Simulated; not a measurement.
CH$_{6}$F$_{2}$N$_{2}$Si

```xyz
12

Si    0.0273    1.3206    0.2127
N     0.4262   -0.5464    0.3350
C    -0.5920   -1.4792   -0.1713
N     0.9537    1.6812   -1.0313
H     1.2647   -0.5511   -0.2580
F     0.3144    1.6621    1.7835
F    -1.6000    1.2086    0.2413
H     0.7097   -0.7781    1.2897
H    -1.5139   -1.3600    0.4094
H    -0.2386   -2.5181   -0.1143
H    -0.8044   -1.2210   -1.2161
H     1.0531    2.5814   -1.4807
```

Computed with an electronic-structure code, RKS PBE0-D4/def2-SVP.

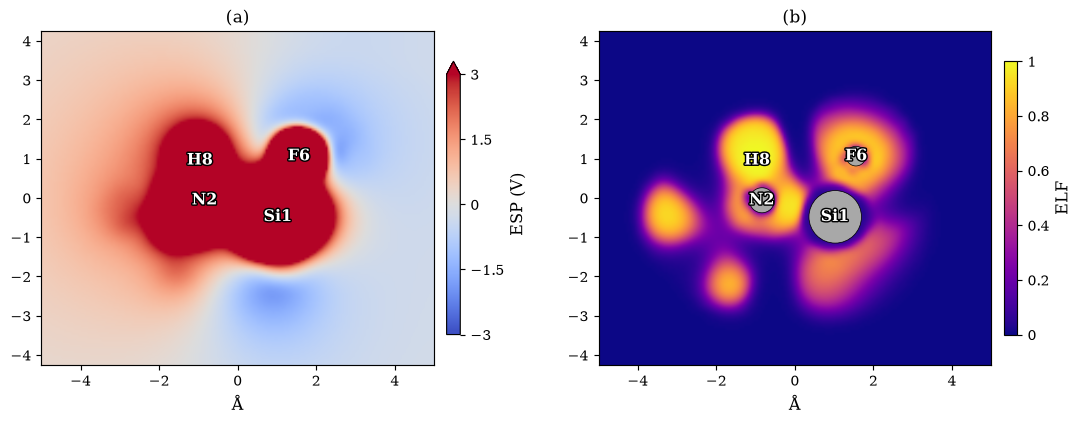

Figure 1. (a) electrostatic potential; (b) ELF on the plane of atoms Si1, N2 and H8. Grey discs cover the atomic cores in the ELF map.

### What do the fields say about this system?

The plane passes through Si, N, F and H nuclei.
Si–F (1.63 Å): the ELF peaks at about 0.85 in the valence shell of F, 0.6 Å from its nucleus, and is about 0.40 at the midpoint.
N–H (1.02 Å): the ELF climbs to about 1 towards the hydrogen, as it does in any bond to H; an ordinary covalent bond to hydrogen.
The ELF also peaks beside F6, away from the bonds: lone-pair regions.
In this plane, outside the dense part of the molecule, the potential is most negative (−1.8 V) near N4, which lies off the plane.

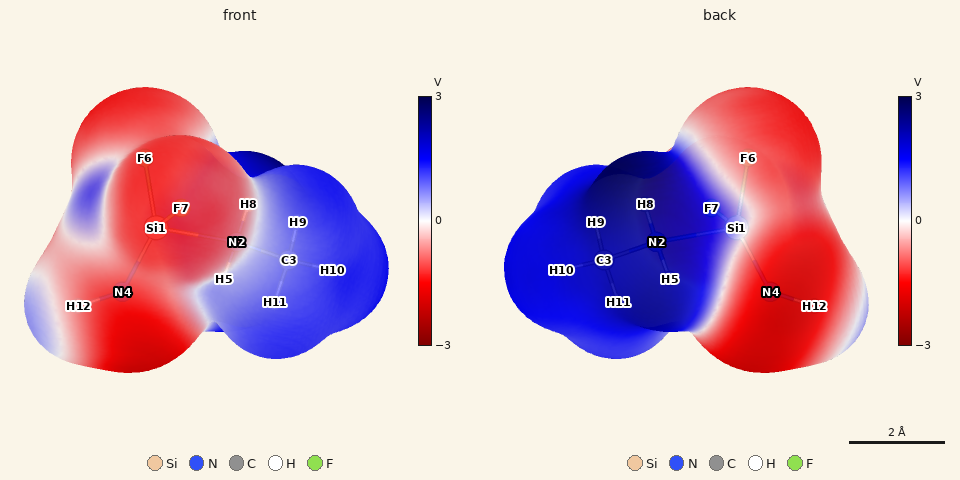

Figure 2. The electrostatic potential painted on the density surface at 0.002 e/bohr³, seen from the front and from behind; red is negative and blue positive.

### Where is the surface potential most negative and most positive?

The most negative region (about −2.0 V) lies over N4, the most positive (about +2.8 V) over H8. N4 is a likely acceptor of a hydrogen bond.

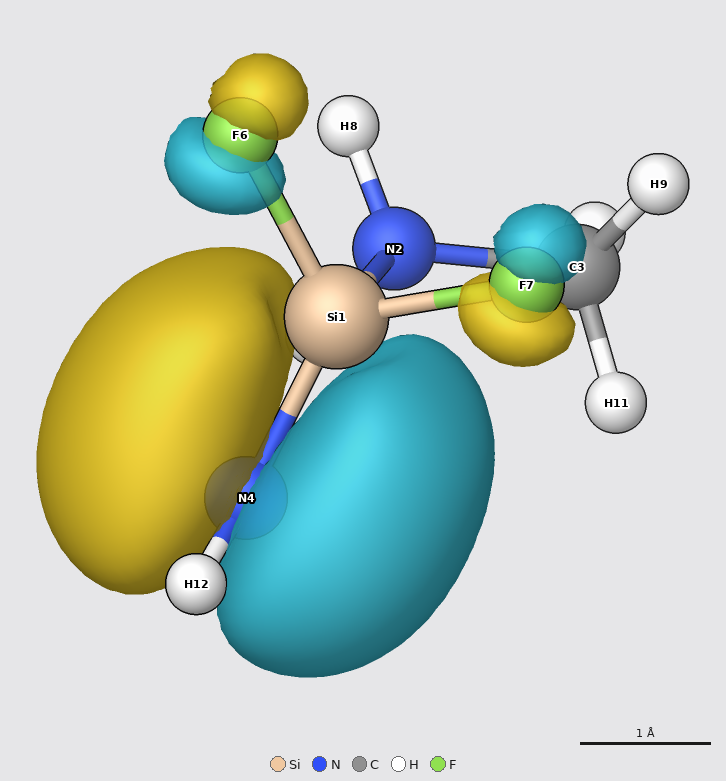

Figure 3. The HOMO at ±0.1 Å⁻³ᐟ² (yellow and cyan are the two phases), seen at an oblique angle.

### Describe this orbital and give its energy.

It lies mainly on N4 (about 70 %) and Si1 (about 20 %). Its energy is −5.92 eV.

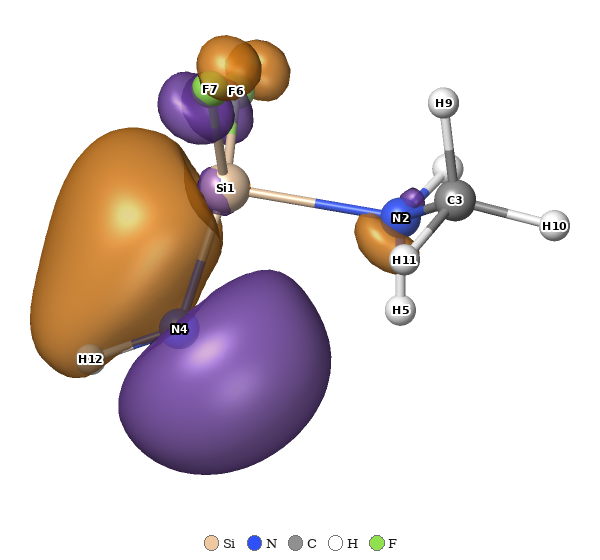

Figure 4. The HOMO−1 at ±0.1 Å⁻³ᐟ² (orange and purple are the two phases), seen at a tilt.

### Where does this orbital lie, and at what energy?

Its weight (Hirshfeld) is mainly on N4 (about 70 %) and Si1 (about 20 %). Its energy is −6.56 eV.

Time and hardware: the PBE0-D4/def2-SVP relaxation behind this (12 atoms in its input) took 35 s (wall time) on 2 threads of Intel Xeon 6975P-C (Granite Rapids), with a peak memory of 0.29 GiB. Launch command: `dft run input.yaml --threads 2 --pin off --max-ram 3072MiB --backend cpu --events-out ev --progress --plain --runs-dir out`. The host was shared with other jobs. The program was a development build.
